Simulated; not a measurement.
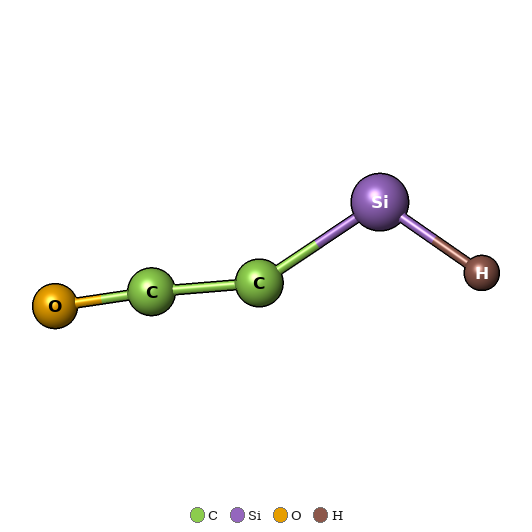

State: neutral, doublet. The geometry was computed by an optimisation with PBE0-D4/def2-TZVP. No frequency run is at hand to confirm it as a minimum. Properties computed with UKS PBE0-D4/def2-TZVPP.

What does the calculation give?

The species is C₂HOSi.
- HOMO energy (Kohn–Sham orbital): −6.72 eV
- ⟨S²⟩ of the determinant: 0.760

The PBE0-D4/def2-TZVPP run behind this (5 atoms in its input) took 4.2 s (wall time) on 2 threads of AMD EPYC 7R43. The host was shared, so the time is rough. The program was a development build.
